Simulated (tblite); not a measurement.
Run report: CH2F3Si (charge +1), geometry relaxation

- system: CH2F3Si, charge +1
- method: GFN2-xTB geometry optimisation, gas phase (tblite 0.8.0)

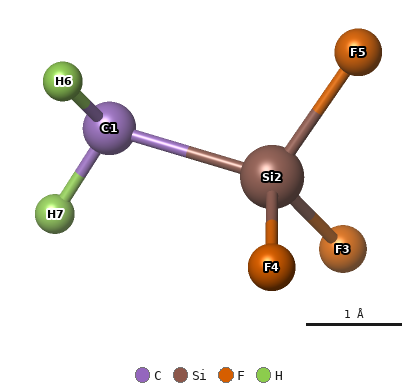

Fig. 1: The structure as given in the input (ball-and-stick view, seen at a tilt; atoms are numbered from 1 in the order of the input).

Results in brief

| quantity | value |
| --- | --- |
| outcome | converged |
| total energy | −508.1224 eV |
| hardware | 1 CPU thread, shared host |
| peak memory | 0.46 GiB |

Remarks

The bonding changed during the run.

Input file
```
{"job": {"kind": "relax", "xc": "GFN2-xTB", "basis": "xTB"}, "charge": 1, "multiplicity": 1}
C      1.011900    -0.061800    -0.072600
Si    -0.839700     0.060900     0.022100
F     -1.534700    -0.910300    -1.019100
F     -1.366300     1.555100    -0.245400
F     -1.368400    -0.380300     1.506200
H      1.456900     0.635800     0.635700
H      1.335200     0.209300    -1.092100
```

The first line tells a small driver script what to run in tblite; the rest is the geometry in Å.

Command:
```bash
OMP_NUM_THREADS=1 python <driver script> task.json out
```

The program's output
```
step      E/eV     max force
  0    -505.89976    4.309
  1    -506.25409    2.033
  2    -506.43797    2.256
  3    -506.61539    1.574
  4    -506.73871    0.868
  5    -506.76351    0.340
  6    -506.76813    0.181
  7    -506.77045    0.164
  8    -506.77256    0.129
  9    -506.77355    0.107
 10    -506.77477    0.124
 11    -506.77707    0.195
 12    -506.78128    0.273
 13    -506.78595    0.249
 14    -506.78878    0.175
 15    -506.79204    0.251
 16    -506.79787    0.475
 17    -506.81114    0.880
 18    -506.83917    1.480
 19    -506.87073    1.989
 20    -506.89500    2.587
 21    -507.01007    2.493
 22    -506.82860    7.330
 23    -507.29404    2.676
 24    -507.33545    1.796
 25    -507.50609    0.813
 26    -507.55391    0.955
 27    -507.63044    1.413
 28    -507.73109    2.053
 29    -507.77184    1.080
 30    -507.79687    0.719
 31    -507.85975    1.178
 32    -507.92452    1.652
 33    -507.98168    1.441
 34    -508.04101    0.920
 35    -508.06590    0.384
 36    -508.07590    0.396
 37    -508.09124    0.308
 38    -508.11066    0.360
 39    -508.11926    0.257
 40    -508.12115    0.107
 41    -508.12168    0.075
 42    -508.12200    0.052
 43    -508.12217    0.042
 44    -508.12230    0.028
 45    -508.12234    0.014
 46    -508.12235    0.013
 47    -508.12237    0.012
 48    -508.12238    0.014
 49    -508.12240    0.013
 50    -508.12241    0.010
 51    -508.12242    0.009
```

Trajectory as extended XYZ (Å, eV, eV/Å), 15 of the 52 frames kept, from step=0 to step=51
```
7
Properties=species:S:1:pos:R:3:forces:R:3 step=0 energy=-505.89976
C     1.0119   -0.0618   -0.0726    0.0030   2.1260  -0.8460
Si   -0.8397    0.0609    0.0221   -3.7240  -1.3930   1.6610
F    -1.5347   -0.9103   -1.0191    0.5670   0.7370   0.5290
F    -1.3663    1.5551   -0.2454    0.8780  -1.0490   0.1400
F    -1.3684   -0.3803    1.5062    0.8860   0.7740  -2.0290
H     1.4569    0.6358    0.6357    0.7930  -0.4610   0.5100
H     1.3352    0.2093   -1.0921    0.5970  -0.7330   0.0340
7
Properties=species:S:1:pos:R:3:forces:R:3 step=4 energy=-506.73871
C     0.9137    0.1897   -0.1309    0.3720   0.2260  -0.0270
Si   -1.0290   -0.0028    0.0708    0.6830  -0.2680  -0.4640
F    -1.5357   -0.9248   -1.0622   -0.1610  -0.1870  -0.0800
F    -1.2778    1.5029   -0.2409   -0.0640   0.6520  -0.1330
F    -1.3512   -0.3682    1.5265   -0.2360  -0.2430   0.6480
H     1.5552    0.5836    0.6972   -0.3340  -0.2180  -0.4660
H     1.4198    0.1283   -1.1257   -0.2600   0.0380   0.5230
7
Properties=species:S:1:pos:R:3:forces:R:3 step=7 energy=-506.77045
C     0.9175    0.1972   -0.1318   -0.1140   0.0410   0.0010
Si   -1.0047   -0.0076    0.0654    0.0250   0.0210  -0.0030
F    -1.5420   -0.9313   -1.0618   -0.0130   0.0230   0.1470
F    -1.2762    1.5175   -0.2441    0.1220  -0.0900   0.0100
F    -1.3572   -0.3746    1.5332   -0.0150  -0.0280  -0.1610
H     1.5456    0.5774    0.6830    0.0040   0.0120  -0.0070
H     1.4119    0.1301   -1.1092   -0.0090   0.0210   0.0130
7
Properties=species:S:1:pos:R:3:forces:R:3 step=11 energy=-506.77707
C     0.9061    0.2113   -0.1325    0.1460  -0.0430   0.0010
Si   -0.9953   -0.0081    0.0626   -0.0060  -0.0400   0.0340
F    -1.5551   -0.9398   -1.0377   -0.1030  -0.1270  -0.1060
F    -1.2424    1.5168   -0.2468    0.0730   0.1590  -0.0460
F    -1.3685   -0.3896    1.5147   -0.0720  -0.0630   0.1400
H     1.5433    0.5810    0.6796   -0.0200   0.0580   0.0150
H     1.4069    0.1370   -1.1051   -0.0180   0.0550  -0.0380
7
Properties=species:S:1:pos:R:3:forces:R:3 step=15 energy=-506.79204
C     0.9102    0.2230   -0.1307   -0.1140  -0.0430   0.0010
Si   -0.9914   -0.0206    0.0596    0.0280  -0.1310   0.0430
F    -1.6163   -0.9843   -0.9828    0.0160   0.1360  -0.0700
F    -1.1107    1.5341   -0.2640    0.1190  -0.2200   0.0220
F    -1.4203   -0.4452    1.4877   -0.0070   0.1290   0.0430
H     1.5335    0.6205    0.6821   -0.0470   0.0390  -0.0770
H     1.3900    0.1813   -1.1172    0.0050   0.0900   0.0390
7
Properties=species:S:1:pos:R:3:forces:R:3 step=18 energy=-506.83917
C     0.8943    0.2316   -0.1340   -0.9750   0.4030  -0.0620
Si   -0.9782   -0.1397    0.0908   -0.0940  -0.2110  -0.2220
F    -1.7471   -1.0270   -0.9672    0.6220   0.8880   0.7800
F    -0.7863    1.4928   -0.2967    0.3410  -1.4080   0.3050
F    -1.5365   -0.4875    1.5182    0.3380   0.4090  -0.8770
H     1.4871    0.7203    0.6461   -0.0930  -0.0160   0.1180
H     1.3616    0.3184   -1.1223   -0.1380  -0.0660  -0.0410
7
Properties=species:S:1:pos:R:3:forces:R:3 step=22 energy=-506.82860
C     0.6908    0.4640   -0.1869    3.5700  -3.7270   0.7170
Si   -0.9610   -0.4647    0.1667   -0.1010  -1.7800   0.4180
F    -1.9123   -1.0323   -0.9867    1.0040   0.8590   1.3500
F    -0.2105    1.3473   -0.3380   -4.2500   5.8830  -1.0260
F    -1.6906   -0.4889    1.5944    0.8010   0.2120  -1.8270
H     1.4296    0.8049    0.5673   -0.4760  -0.5030   0.6280
H     1.3491    0.4786   -1.0821   -0.5480  -0.9440  -0.2610
7
Properties=species:S:1:pos:R:3:forces:R:3 step=26 energy=-507.55391
C     0.7010    0.4333   -0.1737    0.4270   0.0990  -0.0310
Si   -0.9028   -0.4304    0.1471    0.7010  -0.5710   0.3090
F    -1.8413   -0.9943   -0.9311   -0.3300  -0.1370  -0.4730
F    -0.3538    1.4061   -0.3284    0.1000   0.8650  -0.1560
F    -1.6301   -0.4770    1.5087   -0.0750   0.0920   0.2290
H     1.4095    0.7630    0.5994   -0.3780  -0.0480   0.3760
H     1.3125    0.4081   -1.0872   -0.4450  -0.3000  -0.2550
7
Properties=species:S:1:pos:R:3:forces:R:3 step=29 energy=-507.77184
C     0.6795    0.4799   -0.1784    0.2470  -0.1050  -0.0360
Si   -0.8053   -0.6052    0.1705    0.0280  -0.0670   0.2090
F    -1.8601   -0.9489   -0.9011   -0.1920  -0.3560  -0.4850
F    -0.2337    1.4959   -0.3531   -0.0660   1.0580  -0.2090
F    -1.6397   -0.4559    1.4657    0.0200  -0.1490   0.4170
H     1.3312    0.7700    0.6719   -0.0310  -0.2320  -0.2540
H     1.2231    0.3731   -1.1408   -0.0070  -0.1490   0.3580
7
Properties=species:S:1:pos:R:3:forces:R:3 step=33 energy=-507.98168
C     0.6569    0.5564   -0.1840   -1.3000   0.6190  -0.0620
Si   -0.8711   -0.5610    0.1518   -0.4710   0.2850  -0.2130
F    -1.9312   -1.0907   -0.8806    0.6290   0.1030   0.3540
F    -0.0513    1.7730   -0.4143    0.9750  -1.0350   0.1860
F    -1.6614   -0.5977    1.4970    0.2550  -0.1030  -0.1110
H     1.3441    0.7179    0.6662   -0.1410   0.0320  -0.0530
H     1.2090    0.3109   -1.1014    0.0520   0.1000  -0.1010
7
Properties=species:S:1:pos:R:3:forces:R:3 step=36 energy=-508.07590
C     0.6029    0.5982   -0.1909    0.0950  -0.1150  -0.0510
Si   -0.9162   -0.5310    0.1462    0.0770   0.3880   0.0000
F    -1.9394   -1.1527   -0.8470    0.1610  -0.0600  -0.1550
F     0.0805    1.8364   -0.4359    0.0550  -0.0390   0.0160
F    -1.6711   -0.6692    1.4985    0.1230  -0.0330   0.1660
H     1.3315    0.7082    0.6411   -0.3090  -0.0730   0.1330
H     1.2069    0.3190   -1.0774   -0.2010  -0.0680  -0.1100
7
Properties=species:S:1:pos:R:3:forces:R:3 step=40 energy=-508.12115
C     0.5765    0.6079   -0.2052    0.0500   0.0220   0.0460
Si   -0.9485   -0.4697    0.1526    0.0780   0.0210  -0.0190
F    -1.8707   -1.1759   -0.8772   -0.0570  -0.0420  -0.0700
F     0.1440    1.8811   -0.4457    0.0080  -0.0060  -0.0630
F    -1.6181   -0.6916    1.5364   -0.0210  -0.0040   0.0570
H     1.2552    0.6729    0.6687    0.0280  -0.0270  -0.0040
H     1.1565    0.2841   -1.0949   -0.0860   0.0370   0.0520
7
Properties=species:S:1:pos:R:3:forces:R:3 step=44 energy=-508.12230
C     0.5772    0.6117   -0.2004   -0.0150  -0.0070   0.0070
Si   -0.9479   -0.4706    0.1512   -0.0270  -0.0060  -0.0020
F    -1.8728   -1.1788   -0.8788    0.0190   0.0120   0.0080
F     0.1498    1.8833   -0.4529   -0.0040   0.0050   0.0010
F    -1.6177   -0.6937    1.5367    0.0110   0.0000  -0.0130
H     1.2587    0.6706    0.6708    0.0180   0.0100   0.0040
H     1.1477    0.2862   -1.0919   -0.0010  -0.0130  -0.0040
7
Properties=species:S:1:pos:R:3:forces:R:3 step=47 energy=-508.12237
C     0.5762    0.6113   -0.1996    0.0050   0.0020   0.0000
Si   -0.9494   -0.4696    0.1512    0.0080   0.0020   0.0030
F    -1.8707   -1.1783   -0.8805   -0.0030   0.0000  -0.0070
F     0.1490    1.8833   -0.4532    0.0030  -0.0020   0.0040
F    -1.6160   -0.6934    1.5374   -0.0060  -0.0050   0.0040
H     1.2597    0.6705    0.6709    0.0000   0.0100  -0.0070
H     1.1463    0.2849   -1.0915   -0.0070  -0.0080   0.0040
7
Properties=species:S:1:pos:R:3:forces:R:3 step=51 energy=-508.12242
C     0.5761    0.6116   -0.1987   -0.0010   0.0010  -0.0010
Si   -0.9492   -0.4696    0.1518   -0.0010   0.0010   0.0060
F    -1.8697   -1.1772   -0.8818    0.0060   0.0050   0.0020
F     0.1496    1.8835   -0.4527   -0.0020   0.0000  -0.0060
F    -1.6168   -0.6949    1.5374   -0.0060  -0.0060   0.0010
H     1.2614    0.6735    0.6697    0.0020  -0.0030   0.0030
H     1.1437    0.2819   -1.0908    0.0020   0.0020  -0.0050
```

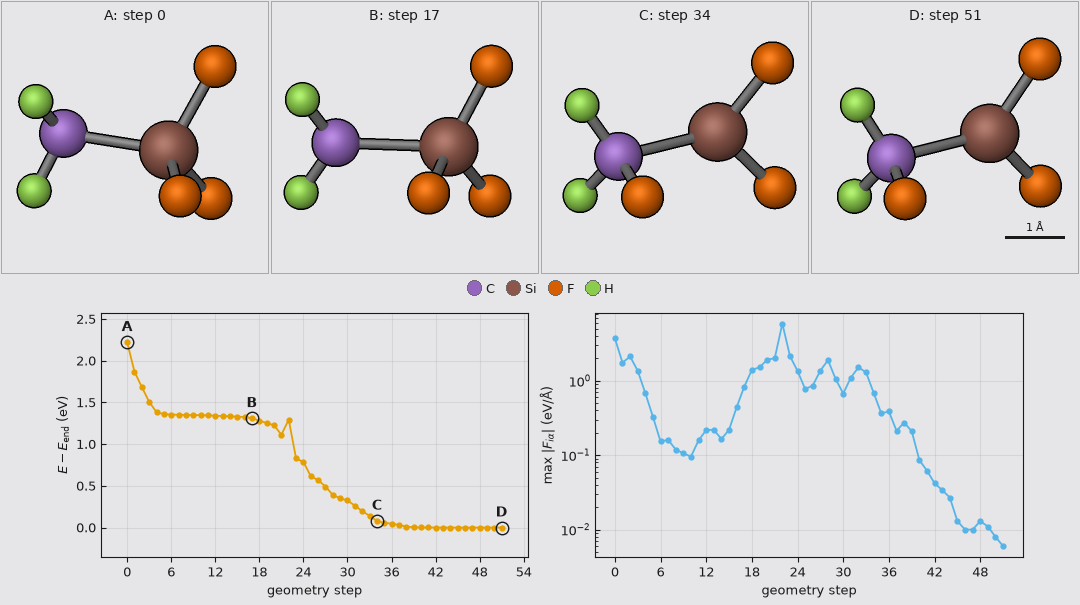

Fig. 2: Frames of the relaxation (ball-and-stick view, seen at a tilt) above the curves, on which the letters mark them (steps are counted from 0).

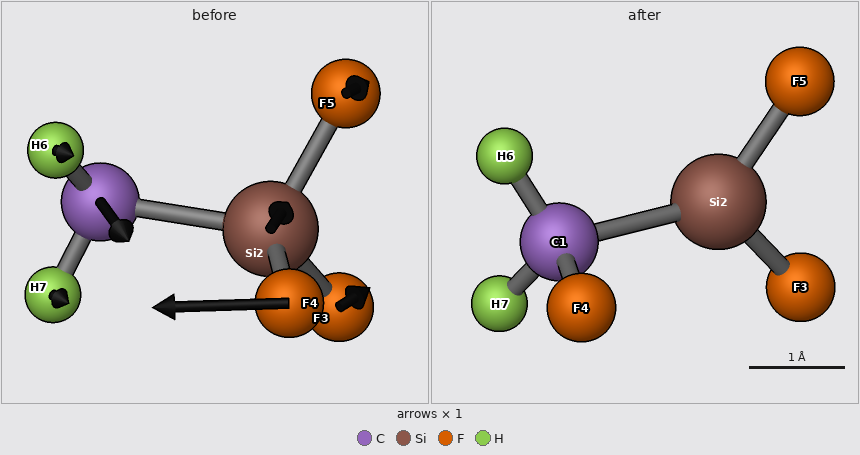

Fig. 3: Before (left) and after (right) the relaxation, at one scale (ball-and-stick view, seen at a tilt). The black arrows give the displacements, at true length. The atom that moves furthest after the best rigid fit is F4 (1.45 Å). By element the largest moves are F 1.45 Å, C 0.87 Å, Si 0.60 Å, H 0.27 Å. Among the contacts that change: C1–F4 2.881 → 1.365 Å, Si2–F4 1.607 → 2.666 Å, Si2–F5 1.636 → 1.554 Å, C1–Si2 1.858 → 1.902 Å. New bonds form: C1–F4 (2.88 → 1.37 Å). Bonds break: Si2–F4 (1.61 → 2.67 Å). Among the angles that change: C1–Si2–F3 111.3° → 127.7°, C1–Si2–F5 110.5° → 126.2°, Si2–C1–H6 109.4° → 112.5°. After 51 geometry steps the energy has fallen by 2.223 eV. Largest force component: 3.7 eV/Å at the start, 0.006 eV/Å at the end. (Atoms are counted from 1 in the order of the input.)

The GFN2-xTB geometry optimisation behind this (7 atoms in its input) took 0.27 s of wall time on one thread of Arm Neoverse N1. The machine was shared with other jobs.
